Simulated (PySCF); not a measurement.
# LiBr: NMR shieldings, spin-spin couplings, relativistic core levels

What do calculations give for the NMR shieldings, spin-spin couplings, relativistic core levels of LiBr (`[Li][Br]`)?

Computed with PySCF 2.14.0 and routines of our own; the level stands in each step. Atoms count from 0.

### Step 1. The starting structure

2 atoms, charge 0, multiplicity 1; geometry from: GFN2-xTB.

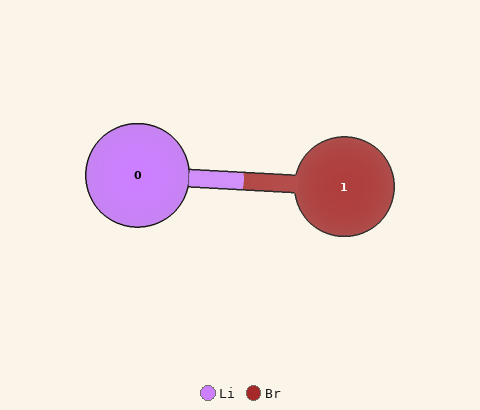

The starting geometry (lithium purple, bromine red); sticks join atoms by distance alone.

### Step 2. Optimising the geometry at PBE0-D3(BJ)/def2-SVP

The job: settings as JSON, then the geometry in Å.

```
{"job": {"xc": "PBE0", "basis": "def2-SVP", "d3": "d3bj", "grid": 1, "maxiter": 30, "shake": 0.01, "kind": "geom"}, "charge": 0, "multiplicity": 1}
Li     1.120710    -0.028310     0.001170
Br    -1.103220    -0.000510    -0.013290
```

Command:

```sh
OMP_NUM_THREADS=1 python heavy_run.py task.json out
```

This one command runs all jobs of the session in turn.

Standard output:

```text
step   0  E = -2581.11577826  max force = 0.008253
step   1  E = -2581.11625513  max force = 0.003247
step   2  E = -2581.11633926  max force = 0.000537
step   3  E = -2581.11634139  max force = 0.000208
optimisation converged
```

Wall time 1.6 s (1 thread of AMD EPYC 9R45, shared host); peak memory 0.25 GiB.

Step by step:

| step | energy from step 0 (eV) | largest force component (eV/Å) |
| --- | --- | --- |
| 0 | 0.0000 | 0.4244 |
| 1 | -0.0130 | 0.1670 |
| 2 | -0.0153 | 0.0276 |
| 3 | -0.0153 | 0.0107 |

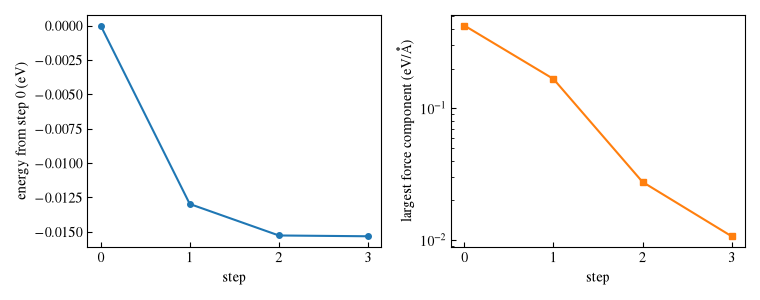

Energy and force, step by step.

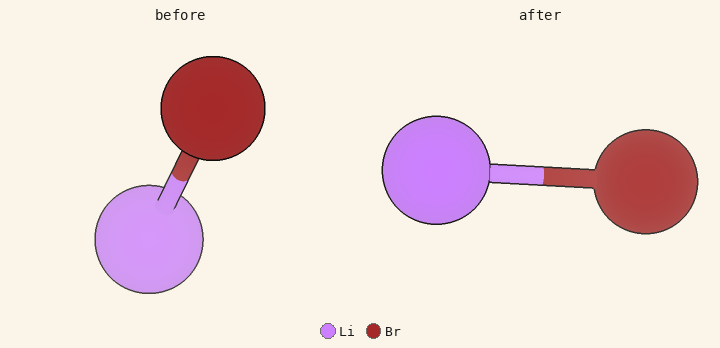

The geometry before (left) and after (right).

The bond:

| bond | before (Å) | after (Å) | change (Å) |
| --- | --- | --- | --- |
| Li0–Br1 | 2.224 | 2.159 | -0.065 |

The end geometry stands in the next job.

| at the end point | value |
| --- | --- |
| point group (found at 0.08 Å tolerance) | Cinfv |
| rotational constants (GHz, main isotopes) | 16.829, 16.829 |
| dipole moment (D) | 6.92 |

### Step 3. NMR shieldings: PBE0/pcJ-2 Br:dyall-v3z (triple-zeta basis), spin–orbit

The job: settings as JSON, then the geometry in Å.

```
{"job": {"kind": "hnmr", "xc": "PBE0", "basis": {"default": "pcJ-2", "Br": "dyall-v3z"}, "rel": "so"}, "charge": 0, "multiplicity": 1}
Li     0.117808     0.149525     1.055287
Br    -0.100235    -0.178346    -1.067411
```

Method: PBE0/pcJ-2 Br:dyall-v3z GIAO NMR shielding, X2C with spin-orbit coupling, screened-nuclear two-electron part, Gaussian nuclei, gas phase.

Standard output:

```text
spin-free SCF
coarse grid: 12416 points
cycle   1  E = -2613.6078235877  dE = -1.300e-01  |g| = 3.146e-01  |ddm| = 7.825e-01
cycle   2  E = -2613.6121575384  dE = -4.334e-03  |g| = 3.381e-01  |ddm| = 6.573e-01
cycle   3  E = -2613.6358710099  dE = -2.371e-02  |g| = 8.545e-02  |ddm| = 2.811e-01
cycle   4  E = -2613.6360863727  dE = -2.154e-04  |g| = 1.276e-02  |ddm| = 2.731e-02
cycle   5  E = -2613.6361322588  dE = -4.589e-05  |g| = 7.781e-04  |ddm| = 1.289e-02
cycle   6  E = -2613.6361323495  dE = -9.074e-08  |g| = 1.074e-04  |ddm| = 8.073e-04
final grid: 23928 points
cycle   7  E = -2613.6360230763  dE = -7.780e-07  |g| = 4.402e-03  |ddm| = 1.689e-03
cycle   8  E = -2613.6360230766  dE = -3.624e-10  |g| = 1.134e-04  |ddm| = 1.524e-04
cycle   9  E = -2613.6360230766  dE = -2.137e-11  |g| = 1.250e-04  |ddm| = 1.366e-04
cycle  10  E = -2613.6360230791  dE = -2.467e-09  |g| = 1.128e-05  |ddm| = 6.634e-05
converged SCF energy = -2613.6360230791
two-component SCF
cycle   1  E = -2613.5682684227  dE = -2.614e+03  |FDS-SDF| = 2.628e+01
cycle   2  E = -2613.7154072644  dE = -1.471e-01  |FDS-SDF| = 9.658e-02
cycle   3  E = -2613.7155064034  dE = -9.914e-05  |FDS-SDF| = 3.336e-03
cycle   4  E = -2613.7155082022  dE = -1.799e-06  |FDS-SDF| = 1.706e-03
cycle   5  E = -2613.7155083541  dE = -1.519e-07  |FDS-SDF| = 4.776e-04
cycle   6  E = -2613.7155083833  dE = -2.920e-08  |FDS-SDF| = 5.369e-05
converged, E = -2613.7155083833

Field gradients (au) and densities at the nuclei (bohr^-3)
atom        Vxx        Vyy        Vzz        centre      nuclear mean
  0 Li     0.0136     0.0136    -0.0271         13.847         13.847
  1 Br    -0.2897    -0.2903     0.5799      44133.080      43493.576
without picture change
  1 Br                           0.5977                     78477.215

Core orbital energies (eV)
atom   shell        mean    spread
  1 Br 1s       -13362.390   0.000
  1 Br 2s        -1751.685   0.000
  1 Br 3s         -244.672   0.000
  1 Br 4s          -19.761   0.000
  1 Br 2p1/2     -1575.345   0.000
  1 Br 2p3/2     -1527.934   0.004
  1 Br 3p1/2      -182.966   0.000
  1 Br 3p3/2      -176.021   0.018
  1 Br 3d3/2       -69.034   0.023
  1 Br 3d5/2       -67.954   0.030

Shielding tensors (ppm)
atom      isotropic    diamagn.    paramagn.     s11        s22        s33       span
  0 Li       84.75       98.29      -13.54      72.49      72.49     109.27      36.77
  1 Br     3201.76     2985.40      216.36    3081.68    3081.68    3441.92     360.24
```

It took 8.8 s on 1 thread of AMD EPYC 9R45, shared host; peak memory 0.67 GiB.

In short:

| quantity | value |
| --- | --- |
| energy from spin-orbit coupling | -0.0795 Eh |

### Step 4. Spin-spin couplings: PBE0/pcJ-2 Br:dyall-v3z (triple-zeta basis), spin–orbit

The job: settings as JSON, then the geometry in Å.

```
{"job": {"kind": "hj", "xc": "PBE0", "basis": {"default": "pcJ-2", "Br": "dyall-v3z"}, "rel": "so", "atoms": [1]}, "charge": 0, "multiplicity": 1}
Li     0.117808     0.149525     1.055287
Br    -0.100235    -0.178346    -1.067411
```

With the program's defaults for keys left out, this is: PBE0/pcJ-2 Br:dyall-v3z indirect spin-spin coupling, X2C with spin-orbit coupling, screened-nuclear two-electron part, Gaussian nuclei, gas phase.

Standard output:

```text
spin-free SCF
coarse grid: 12416 points
cycle   1  E = -2613.6078235877  dE = -1.300e-01  |g| = 3.146e-01  |ddm| = 7.825e-01
cycle   2  E = -2613.6121575384  dE = -4.334e-03  |g| = 3.381e-01  |ddm| = 6.573e-01
cycle   3  E = -2613.6358710099  dE = -2.371e-02  |g| = 8.545e-02  |ddm| = 2.811e-01
cycle   4  E = -2613.6360863727  dE = -2.154e-04  |g| = 1.276e-02  |ddm| = 2.731e-02
cycle   5  E = -2613.6361322588  dE = -4.589e-05  |g| = 7.781e-04  |ddm| = 1.289e-02
cycle   6  E = -2613.6361323495  dE = -9.074e-08  |g| = 1.074e-04  |ddm| = 8.073e-04
final grid: 23928 points
cycle   7  E = -2613.6360230763  dE = -7.780e-07  |g| = 4.402e-03  |ddm| = 1.689e-03
cycle   8  E = -2613.6360230766  dE = -3.624e-10  |g| = 1.134e-04  |ddm| = 1.524e-04
cycle   9  E = -2613.6360230766  dE = -2.137e-11  |g| = 1.250e-04  |ddm| = 1.366e-04
cycle  10  E = -2613.6360230791  dE = -2.467e-09  |g| = 1.128e-05  |ddm| = 6.634e-05
converged SCF energy = -2613.6360230791
two-component SCF
cycle   1  E = -2613.5682684227  dE = -2.614e+03  |FDS-SDF| = 2.628e+01
cycle   2  E = -2613.7154072644  dE = -1.471e-01  |FDS-SDF| = 9.658e-02
cycle   3  E = -2613.7155064034  dE = -9.914e-05  |FDS-SDF| = 3.336e-03
cycle   4  E = -2613.7155082022  dE = -1.799e-06  |FDS-SDF| = 1.706e-03
cycle   5  E = -2613.7155083541  dE = -1.519e-07  |FDS-SDF| = 4.776e-04
cycle   6  E = -2613.7155083833  dE = -2.920e-08  |FDS-SDF| = 5.369e-05
converged, E = -2613.7155083833

Indirect spin-spin couplings
  i        j     bonds      J/Hz   K/1e19 T2/J   anisotropy/Hz
  1  79Br   0   7Li   1       44.09       37.56       153.1
```

Run time: 6.9 s. Hardware: 1 thread of AMD EPYC 9R45, shared host; peak memory 0.54 GiB.

From this job:

| quantity | value |
| --- | --- |
| energy from spin-orbit coupling | -0.0795 Eh |

### Step 5. Relativistic core levels: PBE0/pcJ-2 Br:dyall-v3z (triple-zeta basis), spin–orbit

The job: settings as JSON, then the geometry in Å.

```
{"job": {"kind": "hxps", "xc": "PBE0", "basis": {"default": "pcJ-2", "Br": "dyall-v3z"}, "rel": "so", "holes": [[1, "3d"]]}, "charge": 0, "multiplicity": 1}
Li     0.117808     0.149525     1.055287
Br    -0.100235    -0.178346    -1.067411
```

With the program's defaults for keys left out, this is: PBE0/pcJ-2 Br:dyall-v3z core ionisation, delta-SCF with one localised hole, X2C with spin-orbit coupling, screened-nuclear two-electron part, Gaussian nuclei, gas phase.

Standard output:

```text
spin-free SCF
coarse grid: 12416 points
cycle   1  E = -2613.6078235877  dE = -1.300e-01  |g| = 3.146e-01  |ddm| = 7.825e-01
cycle   2  E = -2613.6121575384  dE = -4.334e-03  |g| = 3.381e-01  |ddm| = 6.573e-01
cycle   3  E = -2613.6358710099  dE = -2.371e-02  |g| = 8.545e-02  |ddm| = 2.811e-01
cycle   4  E = -2613.6360863727  dE = -2.154e-04  |g| = 1.276e-02  |ddm| = 2.731e-02
cycle   5  E = -2613.6361322588  dE = -4.589e-05  |g| = 7.781e-04  |ddm| = 1.289e-02
cycle   6  E = -2613.6361323495  dE = -9.074e-08  |g| = 1.074e-04  |ddm| = 8.073e-04
final grid: 23928 points
cycle   7  E = -2613.6360230763  dE = -7.780e-07  |g| = 4.402e-03  |ddm| = 1.689e-03
cycle   8  E = -2613.6360230766  dE = -3.624e-10  |g| = 1.134e-04  |ddm| = 1.524e-04
cycle   9  E = -2613.6360230766  dE = -2.137e-11  |g| = 1.250e-04  |ddm| = 1.366e-04
cycle  10  E = -2613.6360230791  dE = -2.467e-09  |g| = 1.128e-05  |ddm| = 6.634e-05
converged SCF energy = -2613.6360230791
two-component SCF
cycle   1  E = -2613.5682684227  dE = -2.614e+03  |FDS-SDF| = 2.628e+01
cycle   2  E = -2613.7154072644  dE = -1.471e-01  |FDS-SDF| = 9.658e-02
cycle   3  E = -2613.7155064034  dE = -9.914e-05  |FDS-SDF| = 3.336e-03
cycle   4  E = -2613.7155082022  dE = -1.799e-06  |FDS-SDF| = 1.706e-03
cycle   5  E = -2613.7155083541  dE = -1.519e-07  |FDS-SDF| = 4.776e-04
cycle   6  E = -2613.7155083833  dE = -2.920e-08  |FDS-SDF| = 5.369e-05
converged, E = -2613.7155083833

Field gradients (au) and densities at the nuclei (bohr^-3)
atom        Vxx        Vyy        Vzz        centre      nuclear mean
  0 Li     0.0136     0.0136    -0.0271         13.847         13.847
  1 Br    -0.2897    -0.2903     0.5799      44133.080      43493.576
without picture change
  1 Br                           0.5977                     78477.215

Core orbital energies (eV)
atom   shell        mean    spread
  1 Br 1s       -13362.390   0.000
  1 Br 2s        -1751.685   0.000
  1 Br 3s         -244.672   0.000
  1 Br 4s          -19.761   0.000
  1 Br 2p1/2     -1575.345   0.000
  1 Br 2p3/2     -1527.934   0.004
  1 Br 3p1/2      -182.966   0.000
  1 Br 3p3/2      -176.021   0.018
  1 Br 3d3/2       -69.034   0.023
  1 Br 3d5/2       -67.954   0.030

hole in 3d5/2 of atom 1
cycle   1  E = -2610.6466464300  dE = -2.611e+03  |FDS-SDF| = 2.203e+00
cycle   2  E = -2610.7904362204  dE = -1.438e-01  |FDS-SDF| = 2.184e+00
cycle   3  E = -2611.0091797412  dE = -2.187e-01  |FDS-SDF| = 1.415e-01
cycle   4  E = -2611.0119891612  dE = -2.809e-03  |FDS-SDF| = 1.694e-02
cycle   5  E = -2611.0120397911  dE = -5.063e-05  |FDS-SDF| = 1.136e-03
cycle   6  E = -2611.0120400202  dE = -2.290e-07  |FDS-SDF| = 1.492e-04
cycle   7  E = -2611.0120400263  dE = -6.161e-09  |FDS-SDF| = 7.565e-05
converged, E = -2611.0120400263

Core binding energies (eV)
atom   line    delta-SCF   -orbital   splitting
  1 Br 3d5/2      73.581      67.95      1.08
```

Run time: 4.9 s. Hardware: 1 thread of AMD EPYC 9R45, shared host; peak memory 0.58 GiB.

Key values:

| quantity | value |
| --- | --- |
| energy from spin-orbit coupling | -0.0795 Eh |

### Step 6. Results

| quantity | value |
| --- | --- |
| point group | Cinfv |
| rotational constants (main isotopes) | 16.83, 16.83 GHz |
| energy from spin-orbit coupling (step 3, PBE0/pcJ-2 Br:dyall-v3z (triple-zeta basis), spin–orbit) | -0.0795 Eh |
| shieldings (step 3, PBE0/pcJ-2 Br:dyall-v3z (triple-zeta basis), spin–orbit) | Li0 84.8, Br1 3201.8 ppm |
| energy from spin-orbit coupling (step 4, PBE0/pcJ-2 Br:dyall-v3z (triple-zeta basis), spin–orbit) | -0.0795 Eh |
| largest reduced coupling (step 4, PBE0/pcJ-2 Br:dyall-v3z (triple-zeta basis), spin–orbit) | Br1–Li0: J = 44.1 Hz, K = 38·10¹⁹ T²/J |
| Br1 3d5/2 binding energy (step 5, PBE0/pcJ-2 Br:dyall-v3z (triple-zeta basis), spin–orbit) | 73.6 eV, 3d3/2 74.7 eV |
| energy from spin-orbit coupling (step 5, PBE0/pcJ-2 Br:dyall-v3z (triple-zeta basis), spin–orbit) | -0.0795 Eh |

In words: Over 3 steps the energy fell by 0.015 eV; of the close pairs, Li0–Br1 changed most, 2.224 to 2.159 Å. In step 3, Br1 has the widest tensor, 360 ppm.
